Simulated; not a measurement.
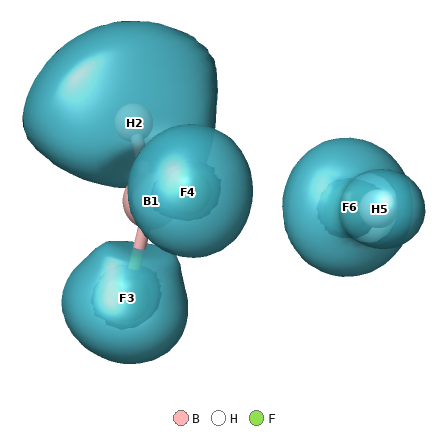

BF$_{2}$H···HF. Isosurface of the ELF at 0.75 (cyan), seen from one side. Only the valence region is drawn (cores and ρ < 0.01 e/Å³ removed).

The reactant side of a reaction path; geometry: PBE0-D4/def2-TZVP.

All numbers below come from RKS PBE0-D4/def2-TZVPP.

The calculation's input:

```
crystal:
  periodic: [false, false, false]
  atoms:
    - {symbol: B, position_ang: [-0.445688, -0.100956, -0.743211]}
    - {symbol: H, position_ang: [0.135255, 0.651285, -1.458231]}
    - {symbol: F, position_ang: [-0.323805, -1.402027, -0.871418]}
    - {symbol: F, position_ang: [-1.314976, 0.346958, 0.147698]}
    - {symbol: H, position_ang: [0.680687, 0.365338, 1.799999]}
    - {symbol: F, position_ang: [1.268627, 0.139402, 1.125262]}
basis:
  gaussian: {orbitals: def2-TZVPP}
hamiltonian: {xc: pbe0, dispersion: d4}
output: {orbitals: {seedname: orbitals}}
```

Run with:

```sh
dft run in.yaml --threads 2 --pin off --events-out ev --progress --plain --max-ram 4352MiB
```

Describe the localisation domains.

Answer. The surface consists of one region around a hydrogen nucleus, two regions on F in which the atom's valence shell and bonds are merged and one joined region spread over several atoms (F, H), in which their bonds and any lone pairs are merged.

Values along some short contacts:
B1···F6 (2.55 Å): the ELF is about 0.05 at the midpoint. B–F (1.31 Å): the ELF peaks at about 0.85 between the atoms (a polar covalent bond).

Time and hardware: the PBE0-D4/def2-TZVPP run behind this (6 atoms in its input) took 1.4 s on 2 threads of Arm Neoverse V1. The host was shared with other jobs. The program was a development build.
